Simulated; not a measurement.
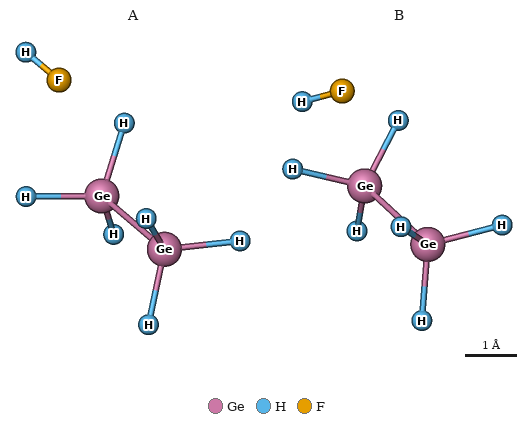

Two geometries of Ge2H7F, drawn at one scale. One is the start of a relaxation, the other its converged end. A ball-and-stick model, seen from a free direction.

Computed with RHF/def2-mTZVP. Set-up: no spin polarisation; force threshold 0.03 eV/Å; at most 50 steps.

### Which one is relaxed?

Structure A is the relaxed one. The run was meant to prepare an end point of a later path (reaction) calculation, from a guessed geometry; whether the relaxed structure still is that end point isn't judged here. The largest move after the best rigid fit is that of an H atom, 1.13 Å. Largest moves by element: H 1.13 Å, F 0.56 Å, Ge 0.26 Å. Near-neighbour distances that change, for instance: Ge–H 1.548 → 1.537 Å, F–H 0.912 → 0.906 Å. Among other motions, groups turn about Ge–Ge by about 25°. The energy falls by 3.92 kcal/mol in 16 accepted moves (20 points after the start). The largest force component goes from 0.41 to 0.01 eV/Å. The line search rejected the trial steps at points 6, 11, 13, 19 of the run, counted from 0. The forces were under the threshold at step 7 (counted from 0), but the run went on from there. Cost: 51 s on 2 threads of Arm Neoverse V1, on a shared host, peak memory 0.26 GiB.

Limits of the set-up: Hartree-Fock leaves out electron correlation.
